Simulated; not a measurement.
# Short-range order in 61SiO₂–39B₂O₃ (mol %) glass

A 61SiO₂–39B₂O₃ (mol %) glass at 2.08 g/cm³. 106 atoms were held at 4000 K as a melt, then quenched to 300 K at 100 K/ps, with Guillot and Sator's pair potential (2007) with the boron terms of Wang and co-workers (2018). After that cell and atoms were relaxed with PBE, which took the density from 2.02 to 2.08 g/cm³. g(r) compares the number of pairs at each distance with that of a uniform spread of atoms, here smoothed by 0.09 Å.

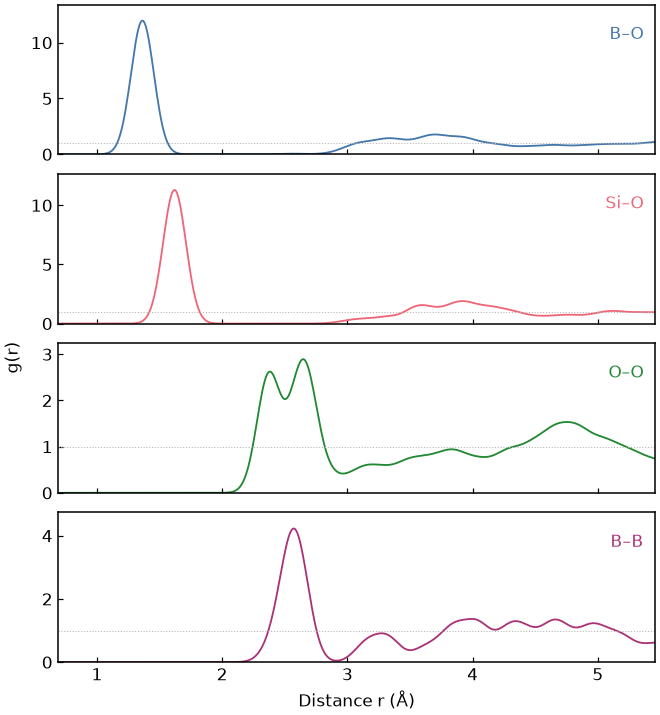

The B–O bonds average 1.37 Å, with a spread of 0.01 Å, and no B–O pair lies between 1.40 and 2.56 Å, so neighbours can be counted without a choice of cutoff: every B atom has three. The Si–O bonds average 1.63 Å, with a spread of 0.01 Å, and no Si–O pair lies between 1.68 and 2.95 Å, so neighbours can be counted without a choice of cutoff: every Si atom has four. Beyond 5.5 Å, half the width of the box, the cell's own copies would show.

Unless a measurement is named, the values are calculated.

Run time: 15 min on 4 threads of Arm Neoverse V1, shared host (cell relaxation, PBE, Si17B22O67, 106 atoms, k-mesh 1×1×1, cutoff 420 eV).
